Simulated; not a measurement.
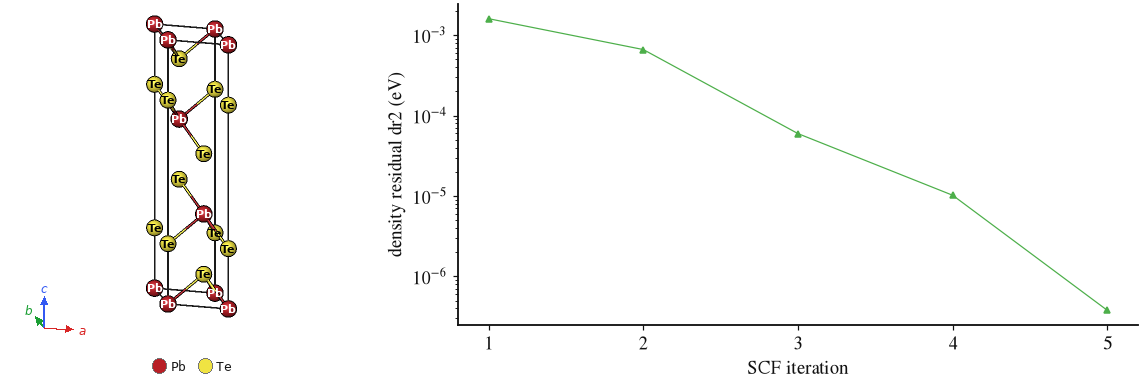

Beside the plot: the structure in its conventional cell.

The plot shows the SCF iterations of a calculation: density residual dr2. The starting density is a sum of atomic densities corrected by a trained network.

Te2Pb (3 atoms in the cell), run with an electronic-structure code.

```
crystal:
  lattice:
    - [2.173278317874, 1.254742821832, 6.237806849703]
    - [-2.173278317874, 1.254742821832, 6.237806849703]
    - [0.0, -2.509485643714, 6.237806849693]
  atoms:
    - { symbol: Pb, position: [0.0, 0.0, 0.0] }
    - { symbol: Te, position: [0.2282444548, 0.2282444548, 0.2282444548] }
    - { symbol: Te, position: [0.7717555452, 0.7717555452, 0.7717555452] }
  symmetry: { detect: false }
basis:
  ecutwfc: 420
  ecutrho_ratio: 4
kpoints:
  mp_grid: { grid: [10, 10, 10] }
hamiltonian:
  xc: pbe
scf:
  occupations: { method: gaussian, width: 0.05 }
output:
  forces: true
  stress: true
  write_density: true
  write_potential: true
  elf: true
  volumetric_format: npy
```

Command:
```bash
dft run input.yaml --threads 2 --pin off --max-ram 2662MiB --backend cpu --events-out ev --progress --plain --runs-dir out
```

How did this run end?

It was still iterating, at step 5, when the time limit ended it. The residual is still falling at the last step (down to 4 × 10⁻⁷).

The run behind this (3 atoms in its input) was stopped at its time limit after 79 s of wall time on 2 threads of Arm Neoverse V2, with a peak memory of 1.2 GiB. The host was shared, and the program was a development build.
